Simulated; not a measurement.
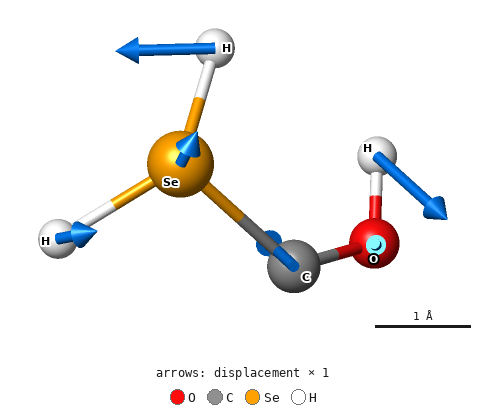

This is a relaxation of CH3OSe (charge +1). The starting structure is drawn; blue arrows show the displacements, at their true length. The two geometries are superimposed by the best rigid fit.

Style: ball-and-stick. Shown from a free direction.

It is one of the separated reactants of a reaction.

Level of theory: RKS PBE-D4/def2-SVP.

Input
```yaml
crystal:
  periodic: [false, false, false]
  atoms:
    - {symbol: O, position_ang: [-0.839398, -0.746158, -0.519902]}
    - {symbol: C, position_ang: [0.294844, -0.171465, -0.544718]}
    - {symbol: Se, position_ang: [1.089312, 0.946074, 0.637427]}
    - {symbol: H, position_ang: [-1.393847, -0.569292, 0.260192]}
    - {symbol: H, position_ang: [2.495362, 0.414831, 0.782018]}
    - {symbol: H, position_ang: [-0.027098, 0.942867, 1.605383]}
basis:
  gaussian: {orbitals: def2-SVP}
total_charge: 1
hamiltonian: {xc: pbe, dispersion: d4}
relax: {f_tol: 0.03, max_steps: 250}
```

Command:
```bash
dft run in.yaml --threads 2 --pin off --events-out ev --progress --plain --max-ram 4352MiB
```

### What did the optimiser do to the structure, and how much energy did it gain?

The atom that moves furthest after the best rigid fit is H4 (1.23 Å). By element the largest moves are H 1.23 Å, C 1.13 Å, Se 0.44 Å, O 0.24 Å. Some distances before and after: C2–Se3 1.810 → 2.446 Å, O1–Se3 2.815 → 3.140 Å, O1–C2 1.272 → 1.234 Å, O1–H4 0.973 → 0.999 Å. Bonds break: C2–Se3 (1.81 → 2.45 Å). Among the angles between lasting bonds that change: H5–Se3–H6 129.8° → 91.3°, C2–O1–H4 116.2° → 130.1°. Over 23 accepted moves (29 points after the start) the energy falls by 2.025 eV. Largest force component: 4 eV/Å at the start, 0.02 eV/Å at the end. The line search rejected the trial steps at points 4, 12, 15, 19, 26, 28 of the run. The forces were under the threshold at step 25, but the run went on from there. Cost: 49 s on 2 threads of Intel Xeon Platinum 8259CL @ 2.50GHz, with other jobs on the host.
